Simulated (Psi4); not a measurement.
# NaBr (SMILES [Na][Br]): a chain of runs, part 2 of 2

Psi4 1.11. Earlier steps stand in the parts before.

### Step 4. The doublet cation: a structure relaxation at U-r2SCAN/6-31G (density fitting with def2-universal-jkfit) (run 3)

The input, calc.inp:

```
memory 1600 mb

molecule {
  1 2
  Na
  Br 1 r2

  r2 = 2.574875
  symmetry c1
}

set reference uks
set df_basis_scf def2-universal-jkfit

E, wfn = optimize('r2scan/6-31G', return_wfn=True)
print_variables()
```

Run with:

```bash
psi4 -i calc.inp -o calc.out -n 1
```

calc.out:

```text
Psi4 1.11 release

gradient() will perform analytic gradient computation.

   => Loading Basis Set <=

    Name: 6-31G
    Role: ORBITAL
    Keyword: BASIS

         ---------------------------------------------------------
                                   SCF
                              UKS Reference
                        1 Threads,   1525 MiB Core
         ---------------------------------------------------------

  ==> Geometry <==

    Molecular point group: c1
    Full point group: C_inf_v

    Geometry (in Angstrom), charge = 1, multiplicity = 2:

       Center              X                  Y                   Z               Mass
    ------------   -----------------  -----------------  -----------------  -----------------
         NA           0.000000000000     0.000000000000    -1.994000877311    22.989769282000
         BR           0.000000000000     0.000000000000     0.580874122689    78.918337600000

  Running in c1 symmetry.

  Rotational constants: A = ************  B =      0.14282  C =      0.14282 [cm^-1]
  Rotational constants: A = ************  B =   4281.55070  C =   4281.55070 [MHz]
  Nuclear repulsion =   79.123540407961542

  Charge       = 1
  Multiplicity = 2
  Electrons    = 45
  Nalpha       = 23
  Nbeta        = 22

  ==> Algorithm <==

  SCF Algorithm Type is DF.
  DIIS enabled.
  MOM disabled.
  Fractional occupation disabled.
  Guess Type is SAD.
  Energy threshold   = 1.00e-08
  Density threshold  = 1.00e-08
  Integral threshold = 1.00e-12

  ==> Primary Basis <==

  Basis Set: 6-31G
    Blend: 6-31G
    Number of shells: 18
    Number of basis functions: 42
    Number of Cartesian functions: 42
    Spherical Harmonics?: false
    Max angular momentum: 2

  ==> DFT Potential <==

   => LibXC <=

    Version 7.1.2

   => Composite Functional: R2SCAN <=

    r2SCAN Meta-GGA XC Functional  (0.1021/acs.jpclett.0c02405)

    Deriv               =              1
    GGA                 =           TRUE
    Meta                =           TRUE

    Exchange Hybrid     =          FALSE
    MP2 Hybrid          =          FALSE

   => Exchange Functionals <=

    1.0000   XC_MGGA_X_R2SCAN

   => Correlation Functionals <=

    1.0000   XC_MGGA_C_R2SCAN

   => LibXC Density Thresholds  <==

    XC_MGGA_C_R2SCAN:  1.00E-15
    XC_MGGA_X_R2SCAN:  1.00E-11

   => Molecular Quadrature <=

    Radial Scheme          =       TREUTLER
    Pruning Scheme         =           NONE
    Nuclear Scheme         =       TREUTLER

    Blocking Scheme        =         OCTREE
    BS radius alpha        =              1
    Pruning alpha          =              1
    Radial Points          =             75
    Spherical Points       =            302
    Total Points           =          43378
    Total Blocks           =            438
    Max Points             =            256
    Max Functions          =             41
    Weights Tolerance      =       1.00E-15

   => Loading Basis Set <=

    Name: DEF2-UNIVERSAL-JKFIT
    Role: JKFIT
    Keyword: DF_BASIS_SCF

  ==> Integral Setup <==

  DFHelper Memory: AOs need 0.009 GiB; user supplied 1.031 GiB.
  SCF_SUBTYPE=INCORE selected. In-core MEM_DF algorithm will be used.
  Using in-core AOs.

  ==> MemDFJK: Density-Fitted J/K Matrices <==

    J tasked:                   Yes
    K tasked:                    No
    wK tasked:                   No
    Memory [MiB]:              1055
    Algorithm:                 Core
    Schwarz Cutoff:           1E-12
    Mask sparsity (%):       2.3810
    Fitting Condition:        1E-10

   => Auxiliary Basis Set <=

  Basis Set: DEF2-UNIVERSAL-JKFIT
    Blend: DEF2-UNIVERSAL-JKFIT
    Number of shells: 94
    Number of basis functions: 508
    Number of Cartesian functions: 508
    Spherical Harmonics?: false
    Max angular momentum: 5

  Cached 100.0% of DFT collocation blocks in 0.087 [GiB].

  Minimum eigenvalue in the overlap matrix is 1.1295843230E-03.
  Reciprocal condition number of the overlap matrix is 2.5789420995E-04.
    Using symmetric orthogonalization.

  ==> Pre-Iterations <==

  SCF Guess: Superposition of Atomic Densities via on-the-fly atomic UHF (no occupation information).

   -------------------------
    Irrep   Nso     Nmo
   -------------------------
     A         42      42
   -------------------------
    Total      42      42
   -------------------------

  ==> Iterations <==

                           Total Energy        Delta E     RMS |[F,P]|

[... 1 line left out ...]
   @DF-UKS iter   1: -2735.49920881756088   -1.07914e+00   3.71385e-02 ADIIS/DIIS
[... 7 lines left out ...]
   @DF-UKS iter   9: -2735.76185793641798   -6.08907e-10   1.59880e-07 DIIS
[... 7 lines left out ...]
   @DF-UKS iter  17: -2735.76185801708243   -2.72848e-12   5.21133e-09 DIIS
[... 64 lines left out ...]
  @DF-UKS Final Energy: -2735.76185801708243
[... 33 lines left out ...]
 Dipole X            :         -0.0000000            0.0000000           -0.0000000
[... 189 lines left out ...]
    Weights Tolerance      =       1.00E-15
[... 64 lines left out ...]
   @DF-UKS iter   6: -2735.76713647664474   -4.08818e-10   1.41641e-07 DIIS
[... 7 lines left out ...]
   @DF-UKS iter  14: -2735.76713654547120   -1.69166e-10   6.30405e-08 DIIS
[... 15 lines left out ...]
   @S   Observed:                5.000000000E-01
[... 17 lines left out ...]
    VV10 Nonlocal Energy =                  0.0000000000000000
[... 107 lines left out ...]
	   Step    Total Energy     Delta E     Max Force     RMS Force      Max Disp      RMS Disp
[... 90 lines left out ...]
   @DF-UKS iter   4: -2735.76958511980047   -5.24888e-08   8.15841e-07 DIIS
[... 7 lines left out ...]
   @DF-UKS iter  12: -2735.76958518141282    5.36602e-11   1.27698e-07 DIIS
[... 15 lines left out ...]
   @S   Observed:                5.000000000E-01
[... 17 lines left out ...]
    VV10 Nonlocal Energy =                  0.0000000000000000
[... 107 lines left out ...]
	   Step    Total Energy     Delta E     Max Force     RMS Force      Max Disp      RMS Disp
[... 101 lines left out ...]
   @DF-UKS iter   4: -2735.77032838063087   -1.57388e-08   8.10953e-07 DIIS
[... 7 lines left out ...]
   @DF-UKS iter  12: -2735.77032840305810   -1.36424e-11   3.72669e-08 DIIS
[... 16 lines left out ...]
    Final Occupation by Irrep:
[... 16 lines left out ...]
    Total Energy =                      -2735.7703284030581017
[... 108 lines left out ...]
	  Convergence Criteria     1.00e-06 *    3.00e-04 *             o    1.20e-03 *             o
[... 95 lines left out ...]
   @DF-UKS iter   5: -2735.77044637923200   -4.13820e-10   6.57824e-08 DIIS
[... 7 lines left out ...]
  Energy and wave function converged.
[... 25 lines left out ...]
    Nuclear Repulsion Energy =             66.1270787734810597
[... 30 lines left out ...]
 Dipole Y            :         -0.0000000            0.0000000           -0.0000000
[... 166 lines left out ...]
                           Total Energy        Delta E     RMS |[F,P]|
[... 8 lines left out ...]
  Energy and wave function converged.
[... 25 lines left out ...]
    Nuclear Repulsion Energy =             65.4899980665608012
[... 30 lines left out ...]
 Dipole Y            :          0.0000000            0.0000000            0.0000000
[... 166 lines left out ...]
                           Total Energy        Delta E     RMS |[F,P]|
[... 16 lines left out ...]
   @Spin Contamination Metric:   6.078978591E-04
[... 17 lines left out ...]
    One-Electron Energy =               -3931.1814171228597843
[... 30 lines left out ...]
 Dipole Z            :         -0.5060362           -3.6754244           -4.1814606
[... 167 lines left out ...]
   @DF-UKS iter   0: -2735.77015937799388   -2.73577e+03   3.96484e-05
[... 15 lines left out ...]
   @S^2 Expected:                7.500000000E-01
[... 17 lines left out ...]
    Two-Electron Energy =                1235.6303171508238847
[... 69 lines left out ...]
    Weights Tolerance      =       1.00E-15
[... 128 lines left out ...]
   @DF-UKS iter   1: -2735.77040923862705   -1.33355e-04   1.49689e-06 DIIS
[... 15 lines left out ...]
   @S^2 Observed:                7.506090532E-01
[... 17 lines left out ...]
    DFT Exchange-Correlation Energy =    -105.5475303488515380
[... 102 lines left out ...]
	                                 ==> Convergence Check <==
[... 79 lines left out ...]
   @DF-UKS iter   3: -2735.77040819270678   -9.00400e-11   5.32682e-08 DIIS
[... 58 lines left out ...]
    Final Occupation by Irrep:
[... 16 lines left out ...]
    Total Energy =                      -2735.7704081927072366
[... 1 line left out ...]
  UHF NO Occupations:
  HONO-2 :   21  A 1.9999343
  HONO-1 :   22  A 1.9998007
  HONO-0 :   23  A 1.0000000
  LUNO+0 :   24  A 0.0001993
  LUNO+1 :   25  A 0.0000657
  LUNO+2 :   26  A 0.0000384
  LUNO+3 :   27  A 0.0000008

Computation Completed

Properties will be evaluated at   0.000000,   0.000000,   0.000000 [a0]

Properties computed using the SCF density matrix

 Multipole Moments:

 ------------------------------------------------------------------------------------
     Multipole            Electronic (a.u.)      Nuclear  (a.u.)        Total (a.u.)
 ------------------------------------------------------------------------------------

 L = 1.  Multiply by 2.5417464519 to convert [e a0] to [Debye]
 Dipole X            :          0.0000000            0.0000000            0.0000000
 Dipole Y            :          0.0000000            0.0000000            0.0000000
 Dipole Z            :         -0.5093068           -3.6855322           -4.1948391
 Magnitude           :                                                    4.1948391

 ------------------------------------------------------------------------------------

	total time  =          2 seconds =       0.03 minutes

         ------------------------------------------------------------
                                   SCF GRAD
         ------------------------------------------------------------

  ==> Geometry <==

    Molecular point group: c1
    Full point group: C_inf_v

    Geometry (in Angstrom), charge = 1, multiplicity = 2:

       Center              X                  Y                   Z               Mass
    ------------   -----------------  -----------------  -----------------  -----------------
         NA           0.000000000000     0.000000000000    -2.425384811396    22.989769282000
         BR           0.000000000000     0.000000000000     0.706540950174    78.918337600000

  Nuclear repulsion =   65.050464671866052

   => Molecular Quadrature <=

    Radial Scheme          =       TREUTLER
    Pruning Scheme         =           NONE
    Nuclear Scheme         =       TREUTLER

    Blocking Scheme        =         OCTREE
    BS radius alpha        =              1
    Pruning alpha          =              1
    Radial Points          =             75
    Spherical Points       =            302
    Total Points           =          43436
    Total Blocks           =            438
    Max Points             =            255
    Max Functions          =             41
    Weights Tolerance      =       1.00E-15

  -Total Gradient:
     Atom            X                  Y                   Z
    ------   -----------------  -----------------  -----------------
       1       -0.000000000000    -0.000000000000    -0.000786228303
       2        0.000000000002    -0.000000000001    -0.000788004922

	total time  =          0 seconds =       0.00 minutes

    			-----------------------------------------

    			 OPTKING 3.0: for geometry optimizations

    			        with contributions from

    			-----------------------------------------

	                            ===> Fragment 1 <==

	 Z (Atomic Numbers)          Masses                          Geom
	      11.000000            22.989769          0.00000000  0.00000000 -4.58331304
	      35.000000            78.918338          0.00000000  0.00000000  1.33516889

	 - Coordinate -           - BOHR/RAD -       - ANG/DEG -
	 R(1,2)           =         5.918482           3.131926

	        --- Internal Coordinate Step in ANG or DEG, aJ/ANG or AJ/DEG ---
	-------------------------------------------------------------------------------
	           Coordinate      Previous         Force          Change          New
	           ----------      --------        ------          ------        ------
	               R(1,2)       3.13193        0.00001        0.00006       3.13198
	-------------------------------------------------------------------------------

	                                 ==> Convergence Check <==

	Measures of convergence in internal coordinates in au.

	Criteria marked as inactive (o), active & met (*), and active & unmet ( ).

	----------------------------------------------------------------------------------------------
	   Step    Total Energy     Delta E     Max Force     RMS Force      Max Disp      RMS Disp
	----------------------------------------------------------------------------------------------
	  Convergence Criteria     1.00e-06 *    3.00e-04 *             o    1.20e-03 *             o
	----------------------------------------------------------------------------------------------
	    10   -2735.77040819    1.05e-06      8.88e-07 *    8.88e-07 o    1.10e-04 *    1.10e-04 o  ~
	----------------------------------------------------------------------------------------------

Next Geometry in Ang
	Fragment 1 (Ang)

	   Na   0.0000000000   0.0000000000  -2.4254138712
	   Br   0.0000000000   0.0000000000   0.7065700100

    Final optimized geometry and variables:
    Molecular point group: c1
    Full point group: C_inf_v

    Geometry (in Angstrom), charge = 1, multiplicity = 2:

    NA
    BR            1          r2

    r2        =    3.1319257616

  Variable Map:
  ----------------------------------------------------------------------------
  "CURRENT ENERGY"              =>   -2735.770408192707
  "CURRENT REFERENCE ENERGY"    =>   -2735.770408192707
  "DD SOLVATION ENERGY"         =>       0.000000000000
  "DFT FUNCTIONAL TOTAL ENERGY" =>   -2735.770408192707
  "DFT TOTAL ENERGY"            =>   -2735.770408192707
  "DFT VV10 ENERGY"             =>       0.000000000000
  "DFT XC ENERGY"               =>    -105.547519137467
  "GRID ELECTRONS ALPHA"        =>      22.999993657858
  "GRID ELECTRONS BETA"         =>      21.999992003257
  "GRID ELECTRONS TOTAL"        =>      44.999985661115
  "NUCLEAR REPULSION ENERGY"    =>      65.050464671866
  "ONE-ELECTRON ENERGY"         =>   -3930.836963638764
  "OPTIMIZATION ITERATIONS"     =>      10.000000000000
  "PCM POLARIZATION ENERGY"     =>       0.000000000000
  "PE ENERGY"                   =>       0.000000000000
  "SCF ITERATION ENERGY"        =>   -2735.770408192707
  "SCF ITERATIONS"              =>       4.000000000000
  "SCF TOTAL ENERGY"            =>   -2735.770408192707
  "TWO-ELECTRON ENERGY"         =>    1235.563609911658
  "XC GRID RADIAL POINTS"       =>      75.000000000000
  "XC GRID SPHERICAL POINTS"    =>     302.000000000000
  "XC GRID TOTAL POINTS"        =>   43436.000000000000

  Array Variable Map:
  ----------------------------------------------------------------------------
  "CURRENT DIPOLE"              =>       0.000000000000 ... -4.194839064742 1 by 3
  "CURRENT GRADIENT"            =>      -0.000000000000 ... -0.000788004922 2 by 3
  "DFT TOTAL GRADIENT"          =>      -0.000000000000 ... -0.000788004922 2 by 3
  "SCF DIPOLE"                  =>       0.000000000000 ... -4.194839064742 1 by 3
  "SCF TOTAL ENERGIES"          =>   -2735.770370351147 ... -2735.770408192707 1 by 5
  "SCF TOTAL GRADIENT"          =>      -0.000000000000 ... -0.000788004922 2 by 3

    Psi4 run time: 0:00:32.09

[set-up sections that repeat, and orbital energies of the middle runs, are left out above]
```

Standard output:

```text
Optimizer: Optimization complete!
```

Wall time 33 s (1 thread of Intel Xeon at 2.60GHz (Ice Lake), shared host); peak memory 0.33 GiB.

The path in brief:

```tsv
step	energy from the first frame kept (eV)	largest force (eV/Å)
0	0.0000	1.3533
1	-0.1436	0.7250
2	-0.2103	0.3501
3	-0.2305	0.1663
4	-0.2337	0.0804
5	-0.2333	0.0562
6	-0.2330	0.0468
7	-0.2328	0.0430
8	-0.2327	0.0411
9	-0.2327	0.0405
```

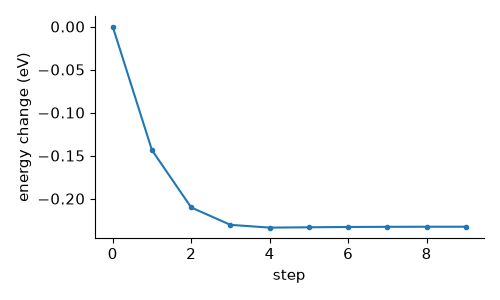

Energy along the run.

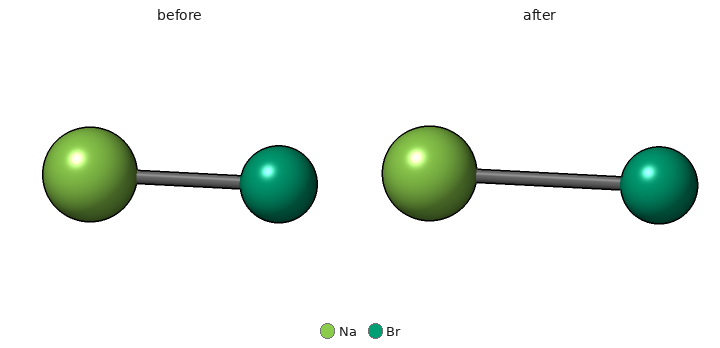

Before and after, at one scale.

After the run. Bond lengths: Na1–Br2 3.132 Å.

### Step 5. A single-point energy at r2SCAN/6-31G (density fitting with def2-universal-jkfit) (run 4)

The input, job.in:

```
memory 1600 mb

molecule system {
  Na     1.456625    -0.518529     0.746428
  Br    -1.223274     0.396079    -0.591702
  symmetry c1
}

set {
  basis        6-31G
  df_basis_scf def2-universal-jkfit
}

energy("r2scan")
```

Run with:

```bash
psi4 job.in job.out -n 1
```

job.out (excerpt; [...] marks lines left out):

```text
[...]
  Running in c1 symmetry.
[...]
  Nuclear repulsion =   65.050466778186504
[...]
  Multiplicity = 1
[...]
  Nalpha       = 23
  Nbeta        = 23
[...]
    Number of basis functions: 42
[...]
   @DF-RKS iter   1: -2735.62554080284190   -1.23749e+00   3.99850e-02 ADIIS/DIIS
[...]
   @DF-RKS iter   7: -2736.06744174773303   -2.07879e-07   7.97266e-07 DIIS
[...]
    Orbital Energies [Eh]
    ---------------------
    Doubly Occupied:
       1A   -482.041299     2A    -62.130305     3A    -55.914230
       4A    -55.913156     5A    -55.913156     6A    -38.337738
       7A     -8.471996     8A     -6.272670     9A     -6.268583
      10A     -6.268583    11A     -2.344200    12A     -2.343114
      13A     -2.343114    14A     -2.340140    15A     -2.340096
      16A     -2.259069    17A     -1.179877    18A     -1.179877
      19A     -1.177380    20A     -0.593481    21A     -0.189102
      22A     -0.168526    23A     -0.168526
[...]
  @DF-RKS Final Energy: -2736.06744174773303
   => Energetics <=
    Nuclear Repulsion Energy =             65.0504667781865038
    One-Electron Energy =               -3944.4043951515554909
    Two-Electron Energy =                1249.0761633103011263
    DFT Exchange-Correlation Energy =    -105.7896766846653804
    Empirical Dispersion Energy =           0.0000000000000000
    VV10 Nonlocal Energy =                  0.0000000000000000
    Total Energy =                      -2736.0674417477330280
[...]
 Multipole Moments:
 ------------------------------------------------------------------------------------
     Multipole            Electronic (a.u.)      Nuclear  (a.u.)        Total (a.u.)
 ------------------------------------------------------------------------------------
 L = 1.  Multiply by 2.5417464519 to convert [e a0] to [Debye]
 Dipole X            :         -0.0000000            0.0000000           -0.0000000
 Dipole Y            :          0.0000000           -0.0000000            0.0000000
 Dipole Z            :          1.0082614            3.6855321            4.6937935
 Magnitude           :                                                    4.6937935
[...]
```

Run time: 3.3 s. Hardware: 1 thread of Intel Xeon at 2.60GHz (Ice Lake), shared host; peak memory 0.3 GiB.

### Step 6. Outcome

This closing draws on all 2 parts.

```
                                                               quantity           value
                           run 1, r2SCAN/6-31G: total energy at the end  -2736.08407 Eh
                                     run 1, r2SCAN/6-31G: dipole moment          9.80 D
                                       run 1, r2SCAN/6-31G: HOMO energy        -5.17 eV
                                       run 1, r2SCAN/6-31G: LUMO energy        -1.86 eV
                                     run 1, r2SCAN/6-31G: HOMO–LUMO gap         3.31 eV
                                       run 1, r2SCAN/6-31G: bond length         2.575 Å
                                    doublet cation, run 2: total energy  -2735.76185 Eh
              doublet cation, run 2: HOMO energy (highest over α and β)       -12.98 eV
               doublet cation, run 2: LUMO energy (lowest over α and β)       -12.31 eV
                                            doublet cation, run 2: ⟨S²⟩           0.750
                         doublet cation, run 3: total energy at the end  -2735.77041 Eh
              doublet cation, run 3: HOMO energy (highest over α and β)       -12.23 eV
               doublet cation, run 3: LUMO energy (lowest over α and β)       -11.56 eV
                                     doublet cation, run 3: bond length         3.132 Å
                                            doublet cation, run 3: ⟨S²⟩           0.751
                                      run 4, r2SCAN/6-31G: total energy  -2736.06744 Eh
                                     run 4, r2SCAN/6-31G: dipole moment         11.93 D
                                       run 4, r2SCAN/6-31G: HOMO energy        -4.59 eV
                                       run 4, r2SCAN/6-31G: LUMO energy        -2.26 eV
                                     run 4, r2SCAN/6-31G: HOMO–LUMO gap         2.32 eV
adiabatic ionisation energy (to the doublet cation, no zero-point term)        8.535 eV
```

What this shows: The adiabatic ionisation energy (to the doublet cation, no zero-point term) is 8.54 eV (197 kcal/mol). The optimisation (run 1, r2SCAN/6-31G) took 5 steps and changed the energy by -0.024 eV. At r2SCAN/6-31G: Experiment gives 2.502 Å for the bond length (Huber and Herzberg, Constants of Diatomic Molecules), so the computed value is 0.073 Å (2.9 %) too high. The optimisation (doublet cation, run 3) took 10 steps and changed the energy by -0.233 eV.
